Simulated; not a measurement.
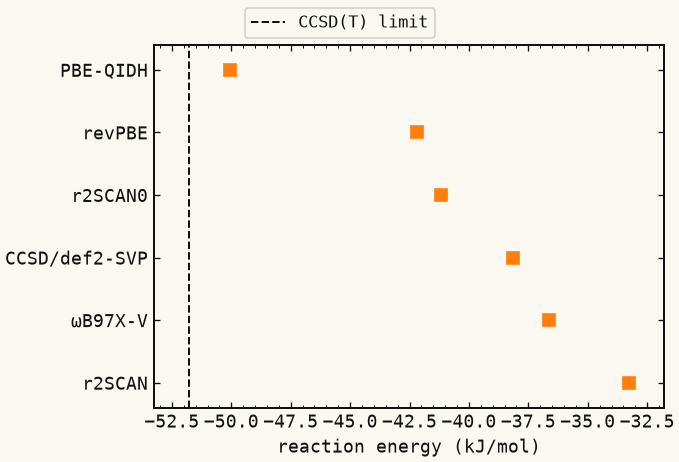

Electronic reaction energy of C₂H₆FN (CC(N)F) + H₂ ([H][H]) → C₂H₇N (CCN) + HF (F) (SMILES in brackets) at several levels (functionals in def2-TZVPP unless a basis is named), isolated molecules at PBE0-D4 triple-zeta geometries, minima by their frequencies, no zero-point or thermal terms. The line is frozen-core CCSD(T) at the basis limit (MP2 extrapolated from triple and quadruple zeta, plus CCSD(T) less MP2 in a smaller set). PBE-QIDH holds a correlation term that converges slowly with the basis, so part of the distance to the limit is basis error. No dispersion term is added to PBE-QIDH, revPBE, r2SCAN0 and r2SCAN. The distance of CCSD/def2-SVP to the limit includes basis error.

Q: What range do the values span, the line included?

A: From −51.8 kJ/mol (CCSD(T) limit) to −33.3 kJ/mol (r2SCAN).

Q: Give the values.

A:
| level | kJ/mol | less CCSD(T) limit |
| --- | --- | --- |
| PBE-QIDH | −50.1 | 1.7 |
| revPBE | −42.2 | 9.6 |
| r2SCAN0 | −41.2 | 10.6 |
| CCSD/def2-SVP | −38.1 | 13.6 |
| ωB97X-V | −36.6 | 15.1 |
| r2SCAN | −33.3 | 18.5 |
| CCSD(T) limit | −51.8 | 0.0 |
